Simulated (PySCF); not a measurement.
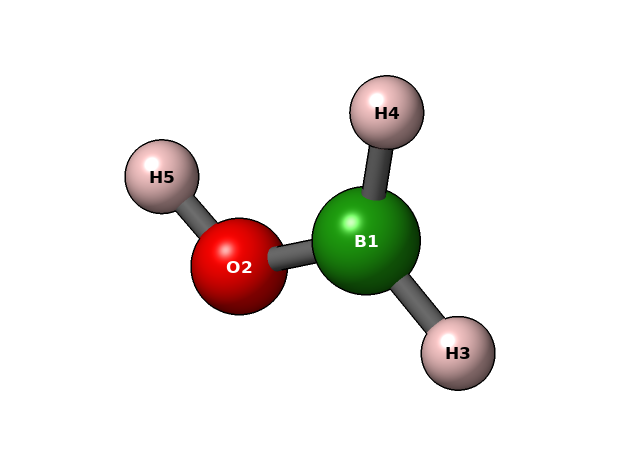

Computed geometry: GFN2-xTB optimisation. No frequency run is at hand to confirm it as a minimum. Level of theory: B3LYP/pcJ-1 indirect spin-spin coupling, non-relativistic, gas phase (PySCF 2.14.0). Isotopes: 11B, 1H, 17O.

Give the spin–spin coupling constants of these pairs, with the number of bonds between them: B1/O2, B1/H4, B1/H3, O2/H5, B1/H5, O2/H4, O2/H3, H3/H4, H3/H5, H4/H5.

```
  pair  bonds apart  J (Hz)
B1, O2            1    −5.0
B1, H4            1   137.0
B1, H3            1   147.5
O2, H5            1   −83.3
B1, H5            2    −4.2
O2, H4            2     2.2
O2, H3            2   −21.7
H3, H4            2    19.5
H3, H5            3    18.1
H4, H5            3     7.3
```

The geometry is semi-empirical. Around B such bond lengths and angles can be off by a tenth of an ångström or more and by several degrees, and values that hang on the shape move with them.

Timing: the B3LYP/pcJ-1 indirect spin-spin coupling run behind this (5 atoms in its input) took 1.9 s (wall time) on one thread (processor not recorded).
